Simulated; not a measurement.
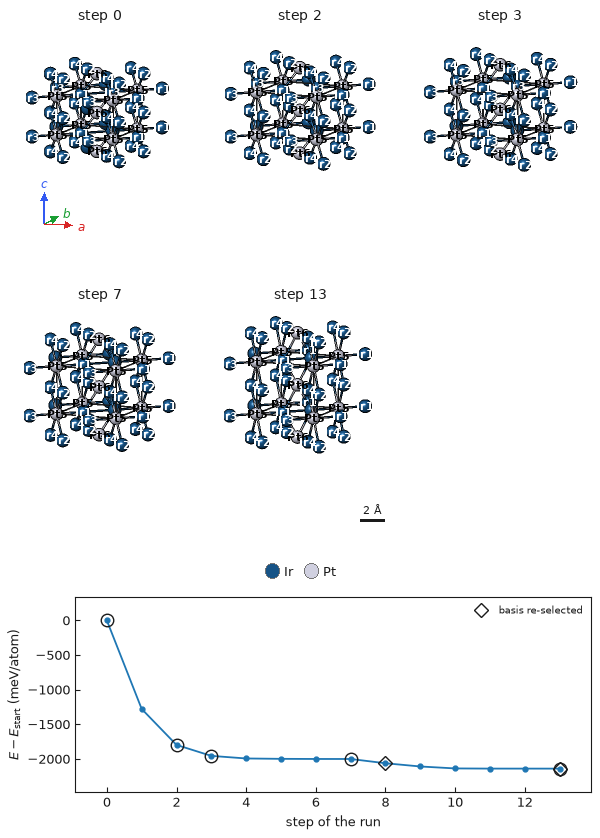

Frames of a relaxation of a crystal of Ir2Pt (built on the rutile_136 type) (coarse preliminary run), marked on the history of the run. Style: ball-and-stick. Shown: the cell of the calculation, slightly off an axis.

Case: rutile type (P4_2/mnm, No. 136).

Theory: DFT PBE, scalar-relativistic, plane waves, PAW. Set-up: plane-wave cutoff 420 eV; k-point mesh 4 × 4 × 6; occupations gaussian; smearing width 0.1 eV; no spin polarisation; cell and atoms relaxed; force threshold 0.04 eV/Å; at most 70 steps.

What happens along the run?

Answer. Over 11 accepted moves (13 points after the start) the energy falls by 2139 meV per atom. The largest force component goes from 3.7 to 0.013 eV/Å. The pressure goes from 138.40 to 0.02 GPa. At 2 points the geometry stayed and the basis and grid were re-selected for the new cell (energy shift of 61.5 meV per atom at most each time). The largest moves relative to the cell, 0.18 Å, are those of Ir1, Ir2, Ir3 and Ir4. Ir1 goes along [1 1 0]. Pt stays in place. The volume changes by +37.0 %, with a = b 5.177 → 5.236 Å (+1.1 %), c 3.335 → 4.467 Å (+33.9 %). Near-neighbour distances that change, for instance: Ir1–Pt6 2.190 → 2.563 Å, Ir1–Ir3 2.841 → 2.514 Å, Ir1–Pt5 2.240 → 2.445 Å. Bond angles that change, for instance: Ir1–Pt6–Ir3 80.9° → 58.7°, Ir1–Pt6–Ir1 99.1° → 121.3°, Pt5–Ir2–Pt5 99.1° → 121.3°. The space group stays P4_2/mnm (No. 136). Cost: 2 min on 1 thread of Intel(R) Xeon(R) Platinum 8375C CPU @ 2.90GHz (Ice Lake) (shared host), peak memory 0.53 GiB. Energy changes below include the shifts from bases selected anew. From step 0 to 2: Ir atoms move most (0.04 Å), volume +25.1 %, energy −1797 meV per atom. From step 2 to 3: Ir atoms move most (0.03 Å), volume +7.0 %, energy −158 meV per atom. From step 3 to 7: Ir atoms move most (0.10 Å), volume +1.8 %, energy −44.7 meV per atom. From step 7 to 13: Ir atoms move most (0.10 Å), volume +0.6 %, energy −139 meV per atom.
